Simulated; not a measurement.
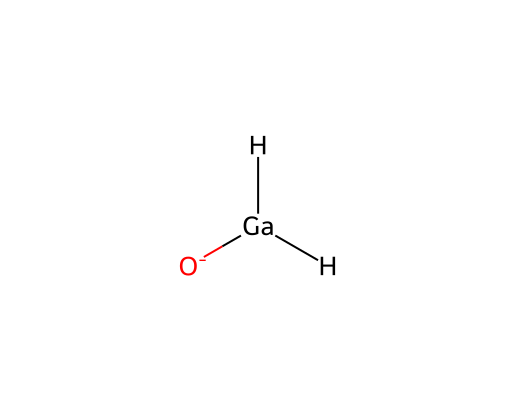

The drawing above gives the connectivity. Charge −1, singlet. The computed structure is the end point of a PBE0-D4/def2-TZVPD optimisation. No frequency run is at hand to confirm it as a minimum.

What does the molecule look like in three dimensions?

Formula GaH₂O⁻. Its SMILES string is `[O-][GaH2]`. This geometry has C2v symmetry. All atoms lie on one plane. Coordination: 1 Ga trigonal planar.

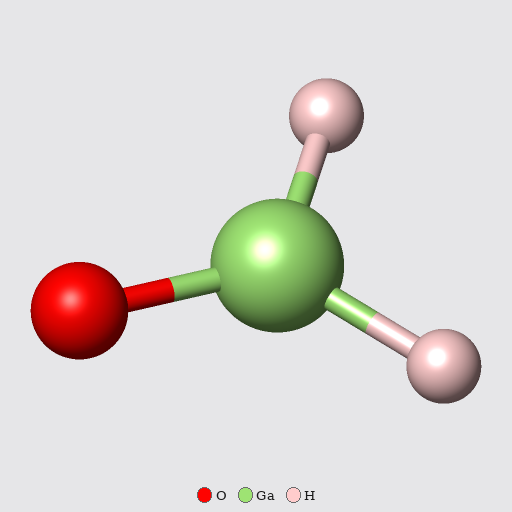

The PBE0-D4/def2-TZVPD relaxation behind this (4 atoms in its input) took 7 s of wall time on 2 threads of Arm Neoverse V2. The host was shared, and the program was a development build.
